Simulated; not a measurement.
# Run report: CH4F3Si, molecular dynamics (part 1 of 3)

- system: CH4F3Si, multiplicity 2
- method: UKS r2SCAN/def2-SVP

It belongs to a series of runs on one base structure; here: dynamics from the highest image of the converged band.

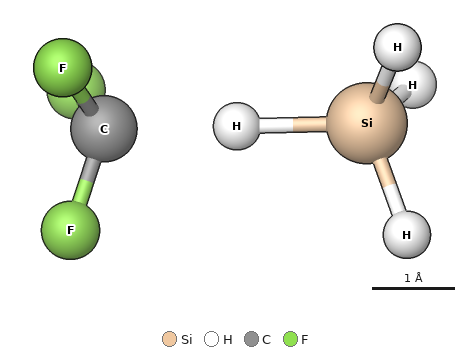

**Figure 1.** The starting structure (ball-and-stick view, seen at a tilt). Bond lengths as drawn: C–F 1.32 Å and H–Si 1.49 to 1.60 Å.

## Input file
```yaml
crystal:
  periodic: [false, false, false]
  atoms:
    - { symbol: Si, position_ang: [-0.000492, -0.000954, -0.040145] }
    - { symbol: H, position_ang: [-0.00274, -0.004028, 1.563971] }
    - { symbol: H, position_ang: [1.412913, 0.009752, -0.51931] }
    - { symbol: H, position_ang: [-0.713529, 1.218991, -0.520525] }
    - { symbol: H, position_ang: [-0.697567, -1.227358, -0.527461] }
    - { symbol: C, position_ang: [-9.5e-05, -0.000243, 3.209873] }
    - { symbol: F, position_ang: [-0.686203, -1.049439, 3.63764] }
    - { symbol: F, position_ang: [1.254436, -0.068496, 3.629477] }
    - { symbol: F, position_ang: [-0.565323, 1.121676, 3.629877] }
magnetization:
  spin_polarized: true
  initial_magnetization: 1
basis:
  gaussian: { orbitals: def2-SVP }
hamiltonian:
  xc: r2scan
md:
  timestep: 0.5
  n_steps: 200
  ensemble: nve
  temperature: 300.0
  initial_velocities: maxwell_boltzmann
  seed: 3465
```

Run on 4 threads of Arm Neoverse V1, 24 GiB of memory available, shared host.

Launch command:
```bash
dft run input.yaml --threads 4 --pin off --max-ram 5120MiB --backend cpu --events-out ev --progress --plain --runs-dir out
```

## The program's output
```
Engine: dft, aarch64-unknown-linux-gnu
Functional definition: r2SCAN
  parameter k0 = 0.174
  parameter k1 = 0.065
  parameter a1 = 4.9479
  exchange = r2scan_x(k0 = k0, k1 = k1, a1 = a1)
  correlation = r2scan_c
1030 factors; their error is unknown
mean field evaluation 1: about -17111.8432 eV, gradient 2.3e1 eV
mean field evaluation 2: about -17110.2213 eV, gradient 3.3e1 eV
mean field evaluation 4: about -17113.5275 eV, gradient 6.5e-1 eV
mean field evaluation 8: about -17113.4543 eV, gradient 1.4e-1 eV
mean field evaluation 16: about -17113.4544 eV, gradient 4.7e-5 eV
mean field -17113.45441017 eV, -628.9078496576 hartree, gradient 4.7e-5 eV, S^2 0.757644; 0 other end points of the search recorded, 0 dependent functions left out
the calculation of the forces begins
reference -17113.45441849 eV, -628.9078499635 hartree; 26, 25 occupied and 68, 69 virtual orbitals, 1030 factors
md step     0: t =     0.00 fs  T =   300.0 K  F+E_penalty+E_count = -17113.45441017 eV  E_kin = 0.271446 eV  conserved = -17113.18296417 eV  (30 SCF iters)
these checks for a lower state are left out or cut short: starts, cluster_reference, orbital_swaps, neighbouring_geometries, increment
1030 factors; their error is unknown
mean field -17113.45347779 eV, -628.9078153933 hartree, gradient 1.8e-5 eV, S^2 0.757735; 0 other end points of the search recorded, 0 dependent functions left out
the calculation of the forces begins
reference -17113.45348610 eV, -628.9078156989 hartree; 26, 25 occupied and 68, 69 virtual orbitals, 1030 factors
md step     1: t =     0.50 fs  T =   299.0 K  F+E_penalty+E_count = -17113.45347779 eV  E_kin = 0.270521 eV  conserved = -17113.18295709 eV  (34 SCF iters)
[... from here on the SCF iterations and repeated set-up lines of each step are left out, up to the last step ...]
md step     2: t =     1.00 fs  T =   296.1 K  F+E_penalty+E_count = -17113.45086108 eV  E_kin = 0.267920 eV  conserved = -17113.18294120 eV  (35 SCF iters)
md step     3: t =     1.50 fs  T =   291.6 K  F+E_penalty+E_count = -17113.44680257 eV  E_kin = 0.263884 eV  conserved = -17113.18291852 eV  (35 SCF iters)
md step     4: t =     2.00 fs  T =   286.0 K  F+E_penalty+E_count = -17113.44165459 eV  E_kin = 0.258763 eV  conserved = -17113.18289156 eV  (34 SCF iters)
md step     5: t =     2.50 fs  T =   279.6 K  F+E_penalty+E_count = -17113.43583564 eV  E_kin = 0.252972 eV  conserved = -17113.18286385 eV  (34 SCF iters)
md step     6: t =     3.00 fs  T =   272.9 K  F+E_penalty+E_count = -17113.42977719 eV  E_kin = 0.246939 eV  conserved = -17113.18283858 eV  (34 SCF iters)
md step     7: t =     3.50 fs  T =   266.4 K  F+E_penalty+E_count = -17113.42387401 eV  E_kin = 0.241056 eV  conserved = -17113.18281805 eV  (35 SCF iters)
md step     8: t =     4.00 fs  T =   260.4 K  F+E_penalty+E_count = -17113.41844770 eV  E_kin = 0.235645 eV  conserved = -17113.18280316 eV  (35 SCF iters)
md step     9: t =     4.50 fs  T =   255.2 K  F+E_penalty+E_count = -17113.41373184 eV  E_kin = 0.230939 eV  conserved = -17113.18279330 eV  (35 SCF iters)
md step    10: t =     5.00 fs  T =   251.0 K  F+E_penalty+E_count = -17113.40988164 eV  E_kin = 0.227095 eV  conserved = -17113.18278631 eV  (34 SCF iters)
md step    11: t =     5.50 fs  T =   247.8 K  F+E_penalty+E_count = -17113.40700650 eV  E_kin = 0.224228 eV  conserved = -17113.18277838 eV  (35 SCF iters)
md step    12: t =     6.00 fs  T =   245.9 K  F+E_penalty+E_count = -17113.40522184 eV  E_kin = 0.222455 eV  conserved = -17113.18276707 eV  (36 SCF iters)
md step    13: t =     6.50 fs  T =   245.3 K  F+E_penalty+E_count = -17113.40470288 eV  E_kin = 0.221955 eV  conserved = -17113.18274831 eV  (36 SCF iters)
md step    14: t =     7.00 fs  T =   246.5 K  F+E_penalty+E_count = -17113.40574311 eV  E_kin = 0.223024 eV  conserved = -17113.18271880 eV  (35 SCF iters)
md step    15: t =     7.50 fs  T =   249.9 K  F+E_penalty+E_count = -17113.40880445 eV  E_kin = 0.226128 eV  conserved = -17113.18267614 eV  (35 SCF iters)
md step    16: t =     8.00 fs  T =   256.3 K  F+E_penalty+E_count = -17113.41455868 eV  E_kin = 0.231940 eV  conserved = -17113.18261891 eV  (35 SCF iters)
md step    17: t =     8.50 fs  T =   266.8 K  F+E_penalty+E_count = -17113.42391821 eV  E_kin = 0.241373 eV  conserved = -17113.18254485 eV  (33 SCF iters)
md step    18: t =     9.00 fs  T =   282.5 K  F+E_penalty+E_count = -17113.43806122 eV  E_kin = 0.255606 eV  conserved = -17113.18245528 eV  (35 SCF iters)
md step    19: t =     9.50 fs  T =   305.1 K  F+E_penalty+E_count = -17113.45842852 eV  E_kin = 0.276075 eV  conserved = -17113.18235364 eV  (35 SCF iters)
md step    20: t =    10.00 fs  T =   336.4 K  F+E_penalty+E_count = -17113.48667821 eV  E_kin = 0.304426 eV  conserved = -17113.18225255 eV  (36 SCF iters)
md step    21: t =    10.50 fs  T =   378.4 K  F+E_penalty+E_count = -17113.52452371 eV  E_kin = 0.342343 eV  conserved = -17113.18218114 eV  (35 SCF iters)
md step    22: t =    11.00 fs  T =   432.3 K  F+E_penalty+E_count = -17113.57333530 eV  E_kin = 0.391134 eV  conserved = -17113.18220086 eV  (36 SCF iters)
md step    23: t =    11.50 fs  T =   498.3 K  F+E_penalty+E_count = -17113.63328122 eV  E_kin = 0.450856 eV  conserved = -17113.18242491 eV  (36 SCF iters)
md step    24: t =    12.00 fs  T =   573.3 K  F+E_penalty+E_count = -17113.70176896 eV  E_kin = 0.518742 eV  conserved = -17113.18302685 eV  (36 SCF iters)
md step    25: t =    12.50 fs  T =   648.6 K  F+E_penalty+E_count = -17113.77107740 eV  E_kin = 0.586864 eV  conserved = -17113.18421308 eV  (37 SCF iters)
md step    26: t =    13.00 fs  T =   707.0 K  F+E_penalty+E_count = -17113.82576256 eV  E_kin = 0.639693 eV  conserved = -17113.18606936 eV  (36 SCF iters)
md step    27: t =    13.50 fs  T =   722.6 K  F+E_penalty+E_count = -17113.84208436 eV  E_kin = 0.653800 eV  conserved = -17113.18828417 eV  (35 SCF iters)
md step    28: t =    14.00 fs  T =   667.7 K  F+E_penalty+E_count = -17113.79383175 eV  E_kin = 0.604137 eV  conserved = -17113.18969426 eV  (36 SCF iters)
md step    29: t =    14.50 fs  T =   532.3 K  F+E_penalty+E_count = -17113.67007759 eV  E_kin = 0.481657 eV  conserved = -17113.18842041 eV  (35 SCF iters)
md step    30: t =    15.00 fs  T =   351.0 K  F+E_penalty+E_count = -17113.50117914 eV  E_kin = 0.317589 eV  conserved = -17113.18358972 eV  (35 SCF iters)
md step    31: t =    15.50 fs  T =   208.0 K  F+E_penalty+E_count = -17113.36636276 eV  E_kin = 0.188240 eV  conserved = -17113.17812242 eV  (34 SCF iters)
md step    32: t =    16.00 fs  T =   188.6 K  F+E_penalty+E_count = -17113.34795725 eV  E_kin = 0.170630 eV  conserved = -17113.17732713 eV  (36 SCF iters)
md step    33: t =    16.50 fs  T =   304.6 K  F+E_penalty+E_count = -17113.45763650 eV  E_kin = 0.275571 eV  conserved = -17113.18206565 eV  (35 SCF iters)
md step    34: t =    17.00 fs  T =   483.3 K  F+E_penalty+E_count = -17113.62479760 eV  E_kin = 0.437326 eV  conserved = -17113.18747167 eV  (35 SCF iters)
md step    35: t =    17.50 fs  T =   634.0 K  F+E_penalty+E_count = -17113.76330433 eV  E_kin = 0.573674 eV  conserved = -17113.18962984 eV  (34 SCF iters)
md step    36: t =    18.00 fs  T =   708.9 K  F+E_penalty+E_count = -17113.83007830 eV  E_kin = 0.641383 eV  conserved = -17113.18869572 eV  (32 SCF iters)
md step    37: t =    18.50 fs  T =   709.2 K  F+E_penalty+E_count = -17113.82822058 eV  E_kin = 0.641668 eV  conserved = -17113.18655214 eV  (34 SCF iters)
md step    38: t =    19.00 fs  T =   660.3 K  F+E_penalty+E_count = -17113.78200498 eV  E_kin = 0.597421 eV  conserved = -17113.18458379 eV  (34 SCF iters)
md step    39: t =    19.50 fs  T =   589.0 K  F+E_penalty+E_count = -17113.71619175 eV  E_kin = 0.532916 eV  conserved = -17113.18327528 eV  (35 SCF iters)
md step    40: t =    20.00 fs  T =   514.1 K  F+E_penalty+E_count = -17113.64773874 eV  E_kin = 0.465149 eV  conserved = -17113.18258976 eV  (35 SCF iters)
md step    41: t =    20.50 fs  T =   445.6 K  F+E_penalty+E_count = -17113.58547108 eV  E_kin = 0.403150 eV  conserved = -17113.18232068 eV  (36 SCF iters)
md step    42: t =    21.00 fs  T =   387.2 K  F+E_penalty+E_count = -17113.53259085 eV  E_kin = 0.350305 eV  conserved = -17113.18228559 eV  (35 SCF iters)
md step    43: t =    21.50 fs  T =   339.1 K  F+E_penalty+E_count = -17113.48918930 eV  E_kin = 0.306838 eV  conserved = -17113.18235081 eV  (34 SCF iters)
md step    44: t =    22.00 fs  T =   300.2 K  F+E_penalty+E_count = -17113.45404673 eV  E_kin = 0.271602 eV  conserved = -17113.18244492 eV  (35 SCF iters)
md step    45: t =    22.50 fs  T =   268.7 K  F+E_penalty+E_count = -17113.42562839 eV  E_kin = 0.243094 eV  conserved = -17113.18253462 eV  (35 SCF iters)
md step    46: t =    23.00 fs  T =   243.1 K  F+E_penalty+E_count = -17113.40254040 eV  E_kin = 0.219934 eV  conserved = -17113.18260614 eV  (35 SCF iters)
md step    47: t =    23.50 fs  T =   222.2 K  F+E_penalty+E_count = -17113.38369656 eV  E_kin = 0.201038 eV  conserved = -17113.18265819 eV  (35 SCF iters)
md step    48: t =    24.00 fs  T =   205.2 K  F+E_penalty+E_count = -17113.36832391 eV  E_kin = 0.185630 eV  conserved = -17113.18269360 eV  (35 SCF iters)
md step    49: t =    24.50 fs  T =   191.4 K  F+E_penalty+E_count = -17113.35590798 eV  E_kin = 0.173191 eV  conserved = -17113.18271673 eV  (35 SCF iters)
md step    50: t =    25.00 fs  T =   180.6 K  F+E_penalty+E_count = -17113.34612209 eV  E_kin = 0.163389 eV  conserved = -17113.18273313 eV  (38 SCF iters)
md step    51: t =    25.50 fs  T =   172.4 K  F+E_penalty+E_count = -17113.33875351 eV  E_kin = 0.156010 eV  conserved = -17113.18274361 eV  (37 SCF iters)
md step    52: t =    26.00 fs  T =   166.8 K  F+E_penalty+E_count = -17113.33365404 eV  E_kin = 0.150901 eV  conserved = -17113.18275265 eV  (37 SCF iters)
md step    53: t =    26.50 fs  T =   163.5 K  F+E_penalty+E_count = -17113.33068918 eV  E_kin = 0.147928 eV  conserved = -17113.18276156 eV  (36 SCF iters)
md step    54: t =    27.00 fs  T =   162.4 K  F+E_penalty+E_count = -17113.32971339 eV  E_kin = 0.146941 eV  conserved = -17113.18277233 eV  (36 SCF iters)
md step    55: t =    27.50 fs  T =   163.3 K  F+E_penalty+E_count = -17113.33055275 eV  E_kin = 0.147769 eV  conserved = -17113.18278416 eV  (33 SCF iters)
md step    56: t =    28.00 fs  T =   166.0 K  F+E_penalty+E_count = -17113.33300842 eV  E_kin = 0.150211 eV  conserved = -17113.18279740 eV  (35 SCF iters)
md step    57: t =    28.50 fs  T =   170.3 K  F+E_penalty+E_count = -17113.33686477 eV  E_kin = 0.154054 eV  conserved = -17113.18281035 eV  (35 SCF iters)
md step    58: t =    29.00 fs  T =   175.8 K  F+E_penalty+E_count = -17113.34191213 eV  E_kin = 0.159091 eV  conserved = -17113.18282129 eV  (34 SCF iters)
md step    59: t =    29.50 fs  T =   182.5 K  F+E_penalty+E_count = -17113.34797386 eV  E_kin = 0.165146 eV  conserved = -17113.18282835 eV  (34 SCF iters)
md step    60: t =    30.00 fs  T =   190.2 K  F+E_penalty+E_count = -17113.35493598 eV  E_kin = 0.172106 eV  conserved = -17113.18282970 eV  (34 SCF iters)
md step    61: t =    30.50 fs  T =   198.9 K  F+E_penalty+E_count = -17113.36277490 eV  E_kin = 0.179951 eV  conserved = -17113.18282394 eV  (35 SCF iters)
md step    62: t =    31.00 fs  T =   208.6 K  F+E_penalty+E_count = -17113.37157852 eV  E_kin = 0.188769 eV  conserved = -17113.18281000 eV  (36 SCF iters)
md step    63: t =    31.50 fs  T =   219.7 K  F+E_penalty+E_count = -17113.38155919 eV  E_kin = 0.198772 eV  conserved = -17113.18278756 eV  (35 SCF iters)
md step    64: t =    32.00 fs  T =   232.4 K  F+E_penalty+E_count = -17113.39305793 eV  E_kin = 0.210301 eV  conserved = -17113.18275646 eV  (35 SCF iters)
md step    65: t =    32.50 fs  T =   247.4 K  F+E_penalty+E_count = -17113.40654554 eV  E_kin = 0.223829 eV  conserved = -17113.18271639 eV  (34 SCF iters)
md step    66: t =    33.00 fs  T =   265.2 K  F+E_penalty+E_count = -17113.42262656 eV  E_kin = 0.239960 eV  conserved = -17113.18266667 eV  (36 SCF iters)
md step    67: t =    33.50 fs  T =   286.7 K  F+E_penalty+E_count = -17113.44205077 eV  E_kin = 0.259444 eV  conserved = -17113.18260650 eV  (36 SCF iters)
md step    68: t =    34.00 fs  T =   313.0 K  F+E_penalty+E_count = -17113.46573244 eV  E_kin = 0.283197 eV  conserved = -17113.18253501 eV  (36 SCF iters)
md step    69: t =    34.50 fs  T =   345.2 K  F+E_penalty+E_count = -17113.49477365 eV  E_kin = 0.312320 eV  conserved = -17113.18245377 eV  (34 SCF iters)
md step    70: t =    35.00 fs  T =   384.7 K  F+E_penalty+E_count = -17113.53045435 eV  E_kin = 0.348079 eV  conserved = -17113.18237536 eV  (36 SCF iters)
md step    71: t =    35.50 fs  T =   432.9 K  F+E_penalty+E_count = -17113.57407444 eV  E_kin = 0.391740 eV  conserved = -17113.18233422 eV  (34 SCF iters)
md step    72: t =    36.00 fs  T =   490.8 K  F+E_penalty+E_count = -17113.62650284 eV  E_kin = 0.444105 eV  conserved = -17113.18239807 eV  (36 SCF iters)
md step    73: t =    36.50 fs  T =   557.6 K  F+E_penalty+E_count = -17113.68722950 eV  E_kin = 0.504534 eV  conserved = -17113.18269528 eV  (36 SCF iters)
md step    74: t =    37.00 fs  T =   629.1 K  F+E_penalty+E_count = -17113.75263950 eV  E_kin = 0.569238 eV  conserved = -17113.18340195 eV  (31 SCF iters)
md step    75: t =    37.50 fs  T =   695.1 K  F+E_penalty+E_count = -17113.81363421 eV  E_kin = 0.628931 eV  conserved = -17113.18470306 eV  (35 SCF iters)
md step    76: t =    38.00 fs  T =   737.0 K  F+E_penalty+E_count = -17113.85342204 eV  E_kin = 0.666821 eV  conserved = -17113.18660124 eV  (35 SCF iters)
md step    77: t =    38.50 fs  T =   729.2 K  F+E_penalty+E_count = -17113.84836993 eV  E_kin = 0.659820 eV  conserved = -17113.18855042 eV  (35 SCF iters)
md step    78: t =    39.00 fs  T =   649.6 K  F+E_penalty+E_count = -17113.77696985 eV  E_kin = 0.587792 eV  conserved = -17113.18917790 eV  (34 SCF iters)
md step    79: t =    39.50 fs  T =   501.0 K  F+E_penalty+E_count = -17113.64012901 eV  E_kin = 0.453339 eV  conserved = -17113.18678994 eV  (34 SCF iters)
md step    80: t =    40.00 fs  T =   333.3 K  F+E_penalty+E_count = -17113.48317108 eV  E_kin = 0.301588 eV  conserved = -17113.18158264 eV  (35 SCF iters)
md step    81: t =    40.50 fs  T =   232.8 K  F+E_penalty+E_count = -17113.38813753 eV  E_kin = 0.210661 eV  conserved = -17113.17747632 eV  (36 SCF iters)
md step    82: t =    41.00 fs  T =   262.2 K  F+E_penalty+E_count = -17113.41596877 eV  E_kin = 0.237278 eV  conserved = -17113.17869048 eV  (36 SCF iters)
md step    83: t =    41.50 fs  T =   403.3 K  F+E_penalty+E_count = -17113.54881619 eV  E_kin = 0.364871 eV  conserved = -17113.18394560 eV  (35 SCF iters)
md step    84: t =    42.00 fs  T =   573.6 K  F+E_penalty+E_count = -17113.70733258 eV  E_kin = 0.518996 eV  conserved = -17113.18833698 eV  (35 SCF iters)
md step    85: t =    42.50 fs  T =   696.0 K  F+E_penalty+E_count = -17113.81918482 eV  E_kin = 0.629777 eV  conserved = -17113.18940828 eV  (34 SCF iters)
md step    86: t =    43.00 fs  T =   740.5 K  F+E_penalty+E_count = -17113.85804693 eV  E_kin = 0.669981 eV  conserved = -17113.18806547 eV  (35 SCF iters)
md step    87: t =    43.50 fs  T =   717.2 K  F+E_penalty+E_count = -17113.83495396 eV  E_kin = 0.648935 eV  conserved = -17113.18601865 eV  (35 SCF iters)
md step    88: t =    44.00 fs  T =   652.3 K  F+E_penalty+E_count = -17113.77450838 eV  E_kin = 0.590208 eV  conserved = -17113.18430038 eV  (35 SCF iters)
md step    89: t =    44.50 fs  T =   570.1 K  F+E_penalty+E_count = -17113.69901575 eV  E_kin = 0.515829 eV  conserved = -17113.18318662 eV  (36 SCF iters)
md step    90: t =    45.00 fs  T =   487.1 K  F+E_penalty+E_count = -17113.62330017 eV  E_kin = 0.440704 eV  conserved = -17113.18259570 eV  (36 SCF iters)
md step    91: t =    45.50 fs  T =   412.1 K  F+E_penalty+E_count = -17113.55521737 eV  E_kin = 0.372869 eV  conserved = -17113.18234830 eV  (34 SCF iters)
md step    92: t =    46.00 fs  T =   348.8 K  F+E_penalty+E_count = -17113.49792190 eV  E_kin = 0.315635 eV  conserved = -17113.18228734 eV  (32 SCF iters)
md step    93: t =    46.50 fs  T =   298.0 K  F+E_penalty+E_count = -17113.45199293 eV  E_kin = 0.269680 eV  conserved = -17113.18231259 eV  (35 SCF iters)
md step    94: t =    47.00 fs  T =   259.1 K  F+E_penalty+E_count = -17113.41683200 eV  E_kin = 0.234462 eV  conserved = -17113.18236965 eV  (35 SCF iters)
md step    95: t =    47.50 fs  T =   231.0 K  F+E_penalty+E_count = -17113.39142419 eV  E_kin = 0.208990 eV  conserved = -17113.18243432 eV  (36 SCF iters)
md step    96: t =    48.00 fs  T =   212.4 K  F+E_penalty+E_count = -17113.37468960 eV  E_kin = 0.192193 eV  conserved = -17113.18249631 eV  (36 SCF iters)
md step    97: t =    48.50 fs  T =   202.3 K  F+E_penalty+E_count = -17113.36561570 eV  E_kin = 0.183063 eV  conserved = -17113.18255312 eV  (37 SCF iters)
md step    98: t =    49.00 fs  T =   199.7 K  F+E_penalty+E_count = -17113.36328359 eV  E_kin = 0.180679 eV  conserved = -17113.18260465 eV  (38 SCF iters)
md step    99: t =    49.50 fs  T =   203.6 K  F+E_penalty+E_count = -17113.36686716 eV  E_kin = 0.184217 eV  conserved = -17113.18265005 eV  (35 SCF iters)
md step   100: t =    50.00 fs  T =   213.3 K  F+E_penalty+E_count = -17113.37564569 eV  E_kin = 0.192959 eV  conserved = -17113.18268681 eV  (36 SCF iters)
md step   101: t =    50.50 fs  T =   228.0 K  F+E_penalty+E_count = -17113.38904475 eV  E_kin = 0.206333 eV  conserved = -17113.18271125 eV  (36 SCF iters)
md step   102: t =    51.00 fs  T =   247.5 K  F+E_penalty+E_count = -17113.40670175 eV  E_kin = 0.223985 eV  conserved = -17113.18271698 eV  (36 SCF iters)
md step   103: t =    51.50 fs  T =   271.7 K  F+E_penalty+E_count = -17113.42855423 eV  E_kin = 0.245855 eV  conserved = -17113.18269943 eV  (36 SCF iters)
md step   104: t =    52.00 fs  T =   300.9 K  F+E_penalty+E_count = -17113.45492135 eV  E_kin = 0.272265 eV  conserved = -17113.18265621 eV  (35 SCF iters)
md step   105: t =    52.50 fs  T =   335.9 K  F+E_penalty+E_count = -17113.48655390 eV  E_kin = 0.303963 eV  conserved = -17113.18259064 eV  (36 SCF iters)
```

The r2SCAN/def2-SVP dynamics run behind this (9 atoms in its input) took 9.7 min of wall time on 4 threads of Arm Neoverse V1. The machine was shared, and the program was a development build.
